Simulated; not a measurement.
# EuTe2 (I4/mcm): energies of magnetic orders, part 3 of 4

Aim: at the geometry relaxed with parallel moments, start EuTe2 (I4/mcm) in several magnetic orders and compare their energies.

DFT r²SCAN, scalar-relativistic, plane waves, PAW. Earlier steps stand in the parts before.

## Step 4: Antiferromagnetic, propagation vector (1, 1, 1)

The input, input.yaml:

```yaml
crystal:
  lattice:
    - [6.981512891, 0.0, 0.0]
    - [0.0, 6.981512891, 0.0]
    - [0.0, 0.0, 8.1460720936]
  atoms:
    - { symbol: Eu, position: [0.0, 0.0, 0.75], spin: 6.0 }
    - { symbol: Eu, position: [0.0, 0.0, 0.25], spin: -6.0 }
    - { symbol: Te, position: [0.1433445228, 0.3566554772, 0.0] }
    - { symbol: Te, position: [0.3566554772, 0.1433445228, 0.5] }
    - { symbol: Te, position: [0.6433445228, 0.1433445228, 0.0] }
    - { symbol: Te, position: [-0.1433445228, 0.3566554772, 0.5] }
    - { symbol: Eu, position: [0.5, 0.5, 1.25], spin: -6.0 }
    - { symbol: Eu, position: [0.5, 0.5, 0.75], spin: 6.0 }
    - { symbol: Te, position: [0.6433445228, 0.8566554772, 0.5] }
    - { symbol: Te, position: [0.8566554772, 0.6433445228, 1.0] }
    - { symbol: Te, position: [1.1433445228, 0.6433445228, 0.5] }
    - { symbol: Te, position: [0.3566554772, 0.8566554772, 1.0] }
basis:
  ecutwfc: 500
  ecutrho_ratio: 4
kpoints:
  mp_grid: { grid: [6, 6, 4] }
hamiltonian:
  xc: r2scan
scf:
  occupations: { method: gaussian, width: 0.05 }
  lower_state_search: "off"
output:
  forces: true
  stress: true
  eigenvalues: true
  populations: true
magnetization:
  spin_polarized: true
```

Command:

```console
$ dft run input.yaml --threads 8 --pin off --max-ram 22528MiB --backend cpu --events-out ev --progress --plain --runs-dir out
```

The log of the run:

```text
Warning: RAYON_NUM_THREADS=8 ignored (pool sized by the plan → 8); use --threads N
Eu: projections on atomic orbitals take those of the free atom [Kr 4d10] 4f7 5s2 5p6 5d0 6s2, of charge +0.00 (hamiltonian.pseudopotentials.projection_atoms); the dataset's partial waves leave at most 1.0e-3 of an orbital's norm unspanned inside its sphere
Engine: dft, x86_64-unknown-linux-gnu
Pseudopotentials: kind: paw
Pseudopotential: Eu, paw, valence charge 17, recommended cutoff 500 eV (meta_gga), Eu.paw
Pseudopotential: Te, paw, valence charge 16, recommended cutoff 500 eV (meta_gga), Te.paw
Functional definition: r2SCAN
  parameter k0 = 0.174
  parameter k1 = 0.065
  parameter a1 = 4.9479
  exchange = r2scan_x(k0 = k0, k1 = k1, a1 = a1)
  correlation = r2scan_c
Crystal: 12 atoms, lattice volume = 397.052 Å³
Basis set: ecut = 500 eV, 10073 PW (Γ), exchange–correlation on 216×216×240 points (64 copies of the dense FFT grid, shifted against one another)
Bands: 132, of which v1, the nominal top of the filled ones, is band 98 counted from 1 (97 counted from 0)
Symmetry: 16 space group operations
Space group: P4/nbm (ITA 125), of the structure as read, at distance tolerance 7.3e-5 Å
Magnetic group: BNS 125.374 (UNI 1034), of the structure as read, at distance tolerance 7.3e-5 Å
k-points: 30 of 144
Non-local potential: Eu, projectors of the file, l = 0: 3, l = 1: 2, l = 2: 2, l = 3: 3
Non-local potential: Te, projectors of the file, l = 0: 2, l = 1: 2, l = 2: 2, l = 3: 2
PAW form: soft (Blöchl's): semilocal exchange-correlation on the pseudo side does not see the compensation charge
PAW frozen core: Eu, regenerated for the run's functional (the file was generated under x = pbe(κ = 0.804, μ = 0.2195149727645171), c = pbe(β = 0.06672455060314922))
PAW frozen core: Te, regenerated for the run's functional (the file was generated under x = pbe(κ = 0.804, μ = 0.2195149727645171), c = pbe(β = 0.06672455060314922))
PAW one-centre angular grid: Eu, 2702 points (default); XC on 160 Gauss nodes
PAW one-centre angular grid: Te, 590 points (default); XC on 160 Gauss nodes
Initial density: superposition of atomic densities (chi_scale 0.1, normalization cell)
Starting moments: Σ|m| = 24 μB on 4 of 12 sites
Starting magnetic order: antiferromagnet; a translation exchanges its spin sublattices: spin-degenerate at every k-point
Initial wavefunctions: pseudopotential atomic-orbital guess
Functional: x = r2scan, c = r2scan; τ floored in thin density (d = 2e-4 eV/Å³)
SCF iter   1: F=-91085.777967 eV  HF=-91080.123375 eV  |F-HF|=5.65e0  |Δ(HF+E_count)|=         —  Δρ=2.01e-1 (↑2.01e-1 ↓2.01e-1)  dr2=1.49e1  dr2_τ=8.03e-1  dr2_m=1.44e2  M=0.000 μB ∫|m|=29.656 μB  β_m=1.00  ethr=3.10e-3  ⟨swp⟩=5.8  Hψ=14871  notcnv=0  defer=68
preconditioner: auto → Resta (q_TF=auto, 2.425 Å⁻¹)  ε∞=8.3  [insulator: Δε(μ)=0.339 eV  Ē_g=6.341 eV  σ=0.050 eV  W_gap=1.00  n_scr=90 (ndim 8)  ℏωp=17.1 eV  f_vac=0.000  D(μ)=0.00/eV (n_scr^D=0)  ε∞_Penn≈8.3]
spin=Collinear: Resta preconditioning applied to the charge; magnetization (m = ρ↑ − ρ↓) channel mixes plain (no charge-response kernel on spin).
SCF iter   2: F=-91090.937148 eV  HF=-91042.630004 eV  |F-HF|=4.83e1  |Δ(HF+E_count)|=    3.75e1  Δρ=3.20e-2 (↑3.20e-2 ↓3.20e-2)  dr2=3.14e0  dr2_τ=3.06e-1  dr2_m=3.00e0  M=0.000 μB ∫|m|=29.170 μB  β_m=1.00  ethr=3.10e-3  ⟨swp⟩=3.2  Hψ=9621  notcnv=0  defer=861  κ⁻¹=1.0e0(r=1)
SCF iter   3: F=-91092.044116 eV  HF=-91056.878650 eV  |F-HF|=3.52e1  |Δ(HF+E_count)|=    1.42e1  Δρ=5.93e-3 (↑5.93e-3 ↓5.93e-3)  dr2=4.82e-1  dr2_τ=6.36e-3  dr2_m=1.60e-2  M=0.000 μB ∫|m|=28.667 μB  β_m=0.30  ethr=1.60e-3  ⟨swp⟩=2.6  Hψ=7815  notcnv=0  defer=867  κ⁻¹=1.3e-2(r=2)
SCF iter   4: F=-91093.246987 eV  HF=-91074.763986 eV  |F-HF|=1.85e1  |Δ(HF+E_count)|=    1.79e1  Δρ=7.32e-3 (↑7.32e-3 ↓7.32e-3)  dr2=7.23e-1  dr2_τ=2.00e-2  dr2_m=5.02e-2  M=0.000 μB ∫|m|=28.844 μB  β_m=1.00  ethr=2.46e-4  ⟨swp⟩=3.0  Hψ=6450  notcnv=0  defer=867  κ⁻¹=3.1e-3(r=3)
SCF iter   5: F=-91089.145593 eV  HF=-91085.386883 eV  |F-HF|=3.76e0  |Δ(HF+E_count)|=    1.06e1  Δρ=2.63e-2 (↑2.63e-2 ↓2.63e-2)  dr2=5.02e0  dr2_τ=1.64e-2  dr2_m=1.38e0  M=0.000 μB ∫|m|=27.426 μB  β_m=0.30  ethr=2.46e-4  ⟨swp⟩=3.5  Hψ=7945  notcnv=0  defer=871  κ⁻¹=3.9e-4(r=4)
SCF iter   6: F=-91094.183190 eV  HF=-91089.969347 eV  |F-HF|=4.21e0  |Δ(HF+E_count)|=    4.58e0  Δρ=8.17e-3 (↑8.17e-3 ↓8.17e-3)  dr2=7.52e-1  dr2_τ=1.08e-2  dr2_m=8.24e-2  M=0.000 μB ∫|m|=28.758 μB  β_m=1.00  ethr=2.46e-4  ⟨swp⟩=3.2  Hψ=6442  notcnv=0  defer=871  κ⁻¹=7.8e-5(r=5)
SCF iter   7: F=-91094.944042 eV  HF=-91092.600722 eV  |F-HF|=2.34e0  |Δ(HF+E_count)|=    2.63e0  Δρ=3.71e-3 (↑3.71e-3 ↓3.71e-3)  dr2=1.99e-1  dr2_τ=5.65e-3  dr2_m=1.29e-2  M=0.000 μB ∫|m|=28.612 μB  β_m=1.00  ethr=2.46e-4  ⟨swp⟩=2.4  Hψ=7790  notcnv=0  defer=872  κ⁻¹=3.3e-6(r=6)
SCF iter   8: F=-91094.863594 eV  HF=-91094.211358 eV  |F-HF|=6.52e-1  |Δ(HF+E_count)|=    1.61e0  Δρ=5.65e-3 (↑5.65e-3 ↓5.65e-3)  dr2=3.83e-1  dr2_τ=2.29e-3  dr2_m=3.64e-2  M=0.000 μB ∫|m|=28.662 μB  β_m=1.00  ethr=1.01e-4  ⟨swp⟩=2.0  Hψ=6296  notcnv=0  defer=872  κ⁻¹=2.5e-6(r=7)
SCF iter   9: F=-91095.239806 eV  HF=-91094.831749 eV  |F-HF|=4.08e-1  |Δ(HF+E_count)|=   6.20e-1  Δρ=1.47e-3 (↑1.47e-3 ↓1.47e-3)  dr2=2.14e-2  dr2_τ=1.51e-3  dr2_m=3.38e-3  M=0.000 μB ∫|m|=28.486 μB  β_m=1.00  ethr=1.01e-4  ⟨swp⟩=2.8  Hψ=6373  notcnv=0  defer=872  κ⁻¹=6.7e-7(r=8)
SCF iter  10: F=-91095.210655 eV  HF=-91095.104740 eV  |F-HF|=1.06e-1  |Δ(HF+E_count)|=   2.73e-1  Δρ=2.49e-3 (↑2.49e-3 ↓2.49e-3)  dr2=6.74e-2  dr2_τ=3.98e-4  dr2_m=8.03e-3  M=0.000 μB ∫|m|=28.534 μB  β_m=1.00  ethr=1.09e-5  ⟨swp⟩=2.3  Hψ=7773  notcnv=0  defer=859  κ⁻¹=3.4e-7(r=8)
[... 1 line left out ...]
SCF iter  12: F=-91095.281857 eV  HF=-91095.256322 eV  |F-HF|=2.55e-2  |Δ(HF+E_count)|=   4.22e-2  Δρ=4.85e-4 (↑4.85e-4 ↓4.85e-4)  dr2=2.89e-3  dr2_τ=1.20e-4  dr2_m=2.99e-4  M=0.000 μB ∫|m|=28.450 μB  β_m=0.30  ethr=1.09e-5  ⟨swp⟩=2.0  Hψ=6240  notcnv=0  defer=859
Mixer restart at iter 12: flushing history
spin-set hold released at iteration 12 (site moments contracting): the magnetisation degrees of freedom join the quasi-Newton model from the next iteration; the mixer history was flushed
SCF iter  13: F=-91095.284952 eV  HF=-91095.270495 eV  |F-HF|=1.45e-2  |Δ(HF+E_count)|=   1.42e-2  Δρ=5.35e-4 (↑5.35e-4 ↓5.35e-4)  dr2=3.90e-4  dr2_τ=2.69e-5  dr2_m=9.18e-4  M=0.000 μB ∫|m|=28.420 μB  β_m=0.30  ethr=1.48e-6  ⟨swp⟩=2.0  Hψ=6161  notcnv=0  defer=859  κ⁻¹=1.0e0(r=1)
SCF iter  14: F=-91095.285806 eV  HF=-91095.275727 eV  |F-HF|=1.01e-2  |Δ(HF+E_count)|=   5.23e-3  Δρ=3.29e-4 (↑3.29e-4 ↓3.29e-4)  dr2=3.88e-5  dr2_τ=1.93e-5  dr2_m=3.88e-4  M=0.000 μB ∫|m|=28.429 μB  β_m=0.30  ethr=1.99e-7  ⟨swp⟩=2.0  Hψ=6161  notcnv=0  defer=859  κ⁻¹=3.6e-3(r=2)
SCF iter  15: F=-91095.286691 eV  HF=-91095.286424 eV  |F-HF|=2.67e-4  |Δ(HF+E_count)|=   1.07e-2  Δρ=2.96e-4 (↑2.96e-4 ↓2.96e-4)  dr2=1.14e-4  dr2_τ=4.16e-6  dr2_m=2.87e-4  M=0.000 μB ∫|m|=28.423 μB  β_m=0.30  ethr=1.98e-8  ⟨swp⟩=3.4  Hψ=8999  notcnv=0  defer=859  κ⁻¹=2.2e-3(r=3)
SCF iter  16: F=-91095.286590 eV  HF=-91095.284576 eV  |F-HF|=2.01e-3  |Δ(HF+E_count)|=   1.85e-3  Δρ=1.47e-4 (↑1.47e-4 ↓1.47e-4)  dr2=1.45e-4  dr2_τ=1.52e-6  dr2_m=4.89e-5  M=0.000 μB ∫|m|=28.421 μB  β_m=0.30  ethr=1.98e-8  ⟨swp⟩=3.2  Hψ=8896  notcnv=0  defer=859  κ⁻¹=6.8e-4(r=4)
SCF iter  17: F=-91095.286814 eV  HF=-91095.286795 eV  |F-HF|=1.94e-5  |Δ(HF+E_count)|=   2.22e-3  Δρ=1.11e-5 (↑1.11e-5 ↓1.11e-5)  dr2=8.24e-7  dr2_τ=1.22e-8  dr2_m=1.64e-7  M=0.000 μB ∫|m|=28.426 μB  β_m=0.30  ethr=1.98e-8  ⟨swp⟩=3.0  Hψ=6406  notcnv=0  defer=859  κ⁻¹=8.8e-6(r=5)
SCF iter  18: F=-91095.286815 eV  HF=-91095.286804 eV  |F-HF|=1.06e-5  |Δ(HF+E_count)|=   9.91e-6  Δρ=6.26e-6 (↑6.26e-6 ↓6.26e-6)  dr2=1.73e-7  dr2_τ=7.82e-9  dr2_m=6.31e-8  M=0.000 μB ∫|m|=28.426 μB  β_m=0.30  ethr=4.20e-10  ⟨swp⟩=2.0  Hψ=6041  notcnv=0  defer=859  κ⁻¹=4.9e-6(r=6)
SCF iter  19: F=-91095.286816 eV  HF=-91095.286816 eV  |F-HF|=2.68e-9  |Δ(HF+E_count)|=   1.13e-5  Δρ=4.67e-6 (↑4.67e-6 ↓4.67e-6)  dr2=1.85e-7  dr2_τ=4.43e-10  dr2_m=3.98e-8  M=0.000 μB ∫|m|=28.427 μB  β_m=0.30  ethr=5.10e-11  ⟨swp⟩=18.6  Hψ=29471  notcnv=0  κ⁻¹=3.2e-7(r=7)
SCF iter  20: F=-91095.286816 eV  HF=-91095.286816 eV  |F-HF|=1.23e-7  |Δ(HF+E_count)|=   4.04e-8  Δρ=1.86e-6 (↑1.86e-6 ↓1.86e-6)  dr2=2.88e-8  dr2_τ=3.46e-10  dr2_m=7.28e-9  M=0.000 μB ∫|m|=28.427 μB  ethr=5.10e-11  ⟨swp⟩=2.4  Hψ=10266  notcnv=0
SCF 1 converged in 20 iterations: F = -91095.286816 eV  dr2 = 2.88e-8
this state was not tested for a lower state beside it, because the mixer in use, unlike msr1, does not test its closes by its own steps (another_mixer; see scf.mixing.algorithm and scf.lower_state_search)
SCF converged after 20 iterations
Magnetization: 0.0000 μB (98.0000 up, 98.0000 down)
Absolute magnetization: 28.4310 μB (∫|ρ↑−ρ↓|, with the PAW one-centre terms)
Spin contamination: 14.0490 ħ² per cell (⟨S²⟩ above its minimum at these occupations)
Per-site moments (μB) at R_I (Å): [(6.878333184888008, 1.3896416464924746), (-6.878333184888005, 1.3896416464924746), (-3.988460563930247e-16, 1.1676148070381753), (5.890250188506132e-16, 1.1676148070381753), (-3.5609702996477435e-16, 1.1676148070381753), (2.078655598509802e-16, 1.1676148070381753), (-6.878333184888004, 1.3896416464924743), (6.878333184888, 1.3896416464924743), (3.512303001646155e-16, 1.1676148070381753), (-2.470025289952758e-16, 1.1676148070381753), (5.217599724303771e-16, 1.1676148070381753), (-2.9694688534688974e-16, 1.1676148070381753)]
Free energy (F): -91095.286816 eV
Harris-Foulkes:  -91095.286816 eV  (|F-HF|=1.23e-7)
Internal energy: -91095.286328 eV  (E = F + TS)
E sigma→0 (E₀):  -91095.286572 eV
Entropy (-TS):   -0.000488 eV (-0.041 meV/atom)
Fermi energy:    10.315577 eV
--- Per-component energies (eV) ---
  E_band       = -2164.595985
  E_kinetic    = 2846.906329
  E_local      = -17736.019086  (includes V_loc(G=0)·N_el)
  E_nonlocal   = -579.818840
  E_hartree    = 9511.029935
  E_xc         = -1606.961515
  E_vxc        = -1795.168329  (∫ρ·V_xc dr)
  E_paw        = -63130.097358  (= ΣΔE_a)
  E_vpaw       = -4028.048716  (= ΣTr[D̂ρ^β])
  E_aug_tail   = -0.000307  (compensation charges beyond the density's cutoff)
  E_vtau       = 105.508401  (kinetic-family band-sum trace: ∫τ·v_τ [+ j·A + Jᵃ·Aᵃ] dr)
  E_ewald      = -20403.727304
  E_core_change = 3.401818  (= ΣΔE_core)
  E_smearing   = -0.000488  (= −TS)
  E_closure    = -0.000000  (closes the sum)
  Σ components = -91095.286816   (vs F -91095.286816, Δ=0.00e0)
--- Forces (eV/Å), atoms counted from 1 ---
  atom   1  Eu    -0.00000000     0.00000000     0.00000000
  atom   2  Eu     0.00000000     0.00000000    -0.00000000
  atom   3  Te     0.00281151    -0.00281151     0.00000000
  atom   4  Te    -0.00281151     0.00281151    -0.00000000
  atom   5  Te     0.00281151     0.00281151     0.00000000
  atom   6  Te    -0.00281151    -0.00281151    -0.00000000
  atom   7  Eu     0.00000000     0.00000000     0.00000000
  atom   8  Eu    -0.00000000     0.00000000     0.00000000
  atom   9  Te     0.00281151    -0.00281151    -0.00000000
  atom  10  Te    -0.00281151     0.00281151     0.00000000
  atom  11  Te     0.00281151     0.00281151    -0.00000000
  atom  12  Te    -0.00281151    -0.00281151     0.00000000
  max |Σ_I F_I| component: 3.04e-18 eV/Å
--- Stress (GPa, compression-positive) ---
        0.006763       0.000000       0.000000
        0.000000       0.006763       0.000000
        0.000000       0.000000       0.084104
  P = ⅓ Tr σ = 0.0325 GPa (0.325 kbar)
--- Band table (eV; the first three rows and the last of 60) ---
  k-point 0 ↑: bands = ["-32.5856", "-32.5850", "-28.8951", "-28.8949", "-28.0121", "-28.0119", "-28.0093", "-28.0089", "-27.9059", "-27.9059", "-27.9058", "-27.9058", "-27.8874", "-27.8874", "-27.8874", "-27.8874", "-27.8806", "-27.8806", "-27.8790", "-27.8788", "-27.8708", "-27.8708", "-27.8667", "-27.8660", "-27.8431", "-27.8431", "-27.8428", "-27.8428", "-27.6822", "-27.6822", "-27.6820", "-27.6820", "-27.6792", "-27.6778", "-27.6775", "-27.6774", "-27.6739", "-27.6732", "-27.6708", "-27.6706", "-27.6684", "-27.6684", "-27.6680", "-27.6680", "-10.8331", "-10.8147", "-10.7889", "-10.7889", "-10.7602", "-10.7602", "-8.2190", "-8.1804", "-8.1663", "-8.1663", "-8.1142", "-8.1142", "-3.1963", "-2.6519", "-2.1146", "-1.9041", "-0.6103", "-0.6103", "-0.5925", "-0.5925", "5.0221", "5.0379", "5.4746", "5.6020", "6.0858", "6.1842", "6.1842", "6.3497", "6.3497", "6.5636", "6.7410", "6.9724", "7.6735", "7.8349", "7.8349", "7.9012", "8.5954", "8.5954", "9.1703", "9.4544", "9.8748", "9.8748", "9.9013", "9.9013", "9.9058", "9.9058", "9.9139", "9.9268", "9.9432", "9.9432", "9.9746", "9.9894", "9.9990", "10.2909", "11.0556", "11.7179", "11.7179", "11.9586", "11.9586", "12.6441", "12.7549", "12.8498", "13.3068", "13.3877", "13.3877", "13.4872", "13.6758", "13.8296", "13.8443", "13.8443", "14.1888", "14.4008", "14.4008", "14.9365", "14.9392", "14.9392", "15.0217", "15.1584", "15.5017", "15.5017", "15.5283", "15.6840", "15.8620", "15.8620", "15.9801", "16.0325", "16.0536", "16.1059"]
[... 3 lines left out ...]
--- Löwdin populations: 12 sites ---
  site symbol       q [e]    m [muB]
     0     Eu     16.8808     7.0299
     1     Eu     16.8808    -7.0299
     2     Te     16.0179    -0.0000
     3     Te     16.0179    -0.0000
     4     Te     16.0179    -0.0000
     5     Te     16.0179    -0.0000
     6     Eu     16.8808    -7.0299
     7     Eu     16.8808     7.0299
     8     Te     16.0179    -0.0000
     9     Te     16.0179    -0.0000
    10     Te     16.0179    -0.0000
    11     Te     16.0179    -0.0000
  spilling = 0.001700 (of n_electrons = 196.000000)
```

Wall time 37 s (8 threads of Intel Xeon 6975P-C (Granite Rapids), shared host); peak memory 5 GiB.

In short: volume 33.088 Å³/atom, pressure 0.03 GPa, mesh gap 0.10 eV, spin moments in the atoms' spheres Eu 6.88, -6.88 μB.

At the start of this order, neighbours among magnetic atoms: 0 of 2 parallel, 4 of 4 parallel (shell by shell, nearest first).

## Step 5: No spin polarisation

The input, input.yaml:

```yaml
crystal:
  lattice:
    - [-3.4907564455, 3.4907564455, 4.0730360468]
    - [3.4907564455, -3.4907564455, 4.0730360468]
    - [3.4907564455, 3.4907564455, -4.0730360468]
  atoms:
    - { symbol: Eu, position: [0.75, 0.75, 0.0] }
    - { symbol: Eu, position: [0.25, 0.25, 0.0] }
    - { symbol: Te, position: [0.3566554772, 0.1433445228, 0.5] }
    - { symbol: Te, position: [0.6433445228, 0.8566554772, 0.5] }
    - { symbol: Te, position: [0.1433445228, 0.6433445228, 0.7866890456] }
    - { symbol: Te, position: [0.8566554772, 0.3566554772, 0.2133109544] }
basis:
  ecutwfc: 500
  ecutrho_ratio: 4
kpoints:
  mp_grid: { grid: [8, 8, 8] }
hamiltonian:
  xc: r2scan
scf:
  occupations: { method: gaussian, width: 0.05 }
output:
  forces: true
  stress: true
  eigenvalues: true
```

Command:

```console
$ dft run input.yaml --threads 8 --pin off --max-ram 22528MiB --backend cpu --events-out ev --progress --plain --runs-dir out
```

The log of the run, shortened:

```text
Warning: RAYON_NUM_THREADS=8 ignored (pool sized by the plan → 8); use --threads N
band count auto-derived: 62 (N_el = 98.0; filled up to band 49; 59 by the electrons, moments and atoms)
[...]
Pseudopotentials: kind: paw
Pseudopotential: Eu, paw, valence charge 17, recommended cutoff 500 eV (meta_gga), Eu.paw
Pseudopotential: Te, paw, valence charge 16, recommended cutoff 500 eV (meta_gga), Te.paw
Functional definition: r2SCAN
[...]
  atom   3  Te     0.52174351    -0.52174351     0.00662616
  atom   4  Te    -0.52174351     0.52174351     0.00662616
  atom   5  Te     0.52174351     0.52174351    -0.00662616
  atom   6  Te    -0.52174351    -0.52174351    -0.00662616
[...]
--- Stress (GPa, compression-positive) ---
       -0.536977       0.000000       0.000000
       -0.000000      -0.536977      -0.000000
        0.000000      -0.000000      -3.130544
  P = ⅓ Tr σ = -1.4015 GPa (-14.015 kbar)
--- Band table (eV; the first three rows and the last of 59) ---
[...]
```

It took 52 s on 8 threads of Intel Xeon 6975P-C (Granite Rapids), shared host; peak memory 1.8 GiB.

This gives: volume 33.088 Å³/atom, pressure -1.40 GPa, a metal on this mesh.

## Step 6: Comparison

Orders of one name are numbered as they were run above.

| order | above the lowest (meV/atom) | largest moment (μB) | pressure (GPa) | gap on the mesh (eV) | order kept |
| --- | --- | --- | --- | --- | --- |
| ferromagnetic | 0.0 | 6.87 | 0.0 | 0.00 | yes |
| antiferromagnetic, in the cell as typed | 2.3 | 6.86 | 0.0 | 0.02 | yes |
| antiferromagnetic, propagation vector (1, 1, 1) | 0.1 | 6.88 | 0.0 | 0.10 | yes |
| no spin polarisation | 2553.2 | 0.00 | -1.4 | 0.00 | yes |

The first row is the run of the earlier session that started with parallel moments (-7591.2741 eV/atom). A larger cell is measured against the parallel state in that same cell where that was run, so that mesh errors cancel.

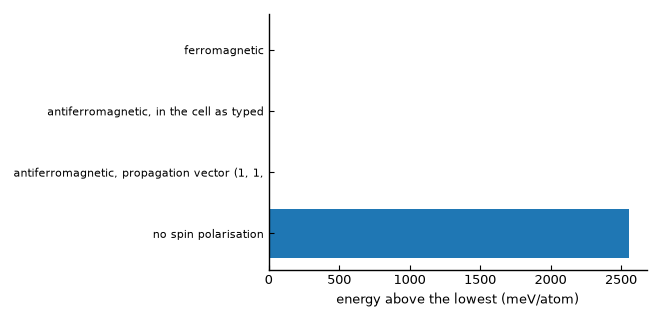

Energy of each order.

The work goes on in this order: antiferromagnetic, propagation vector (1, 1, 1), as the task asked, though it isn't the lowest.

(Continued in part 4 of 4.)
